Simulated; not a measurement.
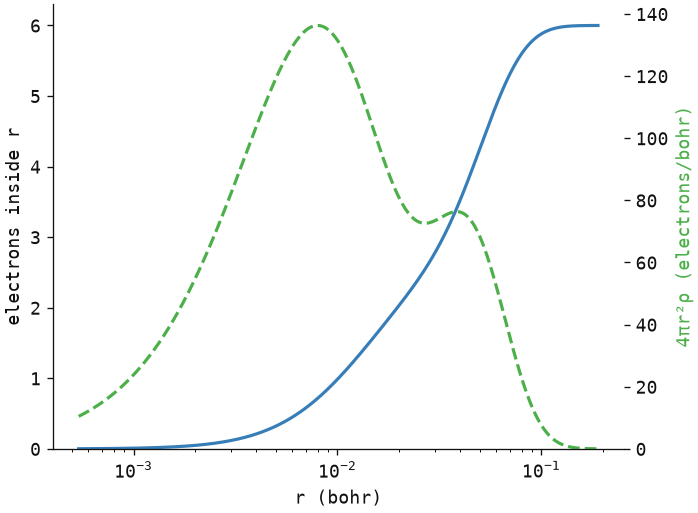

Np⁸⁷⁺ (Z = 93, 6 electrons); electrons: [He] 2s2 2p2 (2p1/2: 2). Level of theory: Dirac Kohn-Sham, Slater X-alpha with alpha = 0.926, spin-unpolarised, spherical densities, point nucleus. Computed with the in-house radial solver.

The plot shows the number of electrons inside radius r (solid) and the radial density 4πr²ρ (dashed).

Read the plot.

Answer. The count levels off at 6 electrons. Half of them lie within 0.0331 bohr, 90 % within 0.0727 bohr and 99 % within 0.111 bohr. The radial density has a minimum at 0.0269 bohr, where the count stands at 2.5; this parts the shells that the density resolves.

Time and hardware: the run behind this took 0.04 s on one thread (processor not recorded).
